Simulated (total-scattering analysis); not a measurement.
# Zinc-blende CuI: G(r) peak by peak

64 atoms of zinc-blende CuI at 600 K were simulated by ab initio molecular dynamics, DFT, PBEsol, plane waves, PAW, Langevin thermostat, no spin, fixed volume, run in the unnamed code. The density is 5.57 g/cm³, the mean pressure −0.6 GPa. All curves are averages over 6.3 ps.

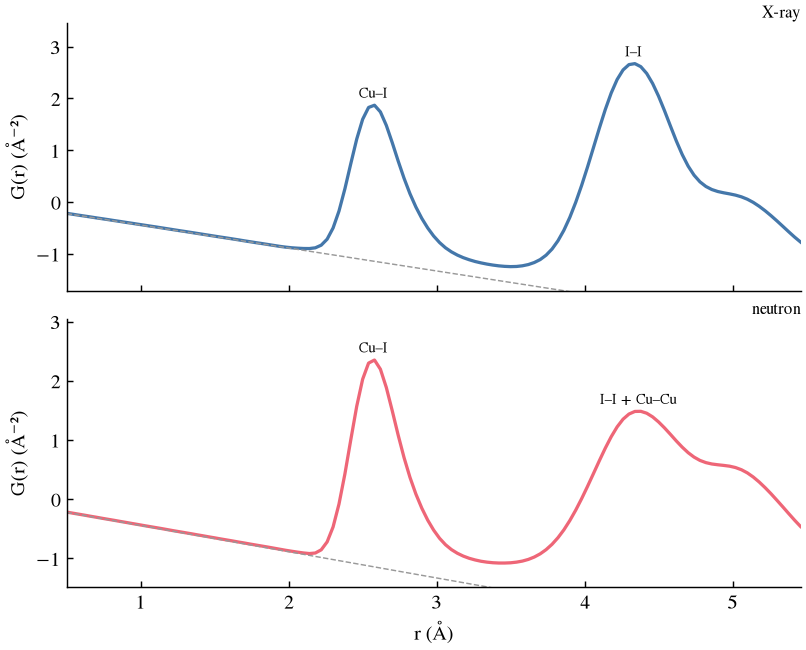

In the X-ray curve the peak at 2.57 Å comes mainly from Cu–I pairs and that at 4.33 Å from I–I pairs. In the neutron curve the peak at 2.57 Å comes mainly from Cu–I pairs and that at 4.36 Å from I–I and Cu–Cu pairs together. X-rays bring out I–I (42 % of their weight at Q = 0, 17 % for neutrons), neutrons Cu–Cu (35 % against 13 %). Cu atoms leave their sites and diffuse through the crystal in this run. At small r no two atoms meet, and G(r) follows −4πρ₀r (dashed) with ρ₀ = 0.0352 atoms per Å³. Measured curves are checked by that slope. The curves include the broadening of a measurement up to Q = 25 Å⁻¹ with a Lorch window.

The run (unnamed code, dynamics of 2775 steps, PBEsol, CuI, 64 atoms, k-mesh 1×1×1, cutoff 420 eV) took 28 min on 1 × NVIDIA GB200 (shared by up to 2 runs) with 16 threads of Arm Neoverse V2, shared host.
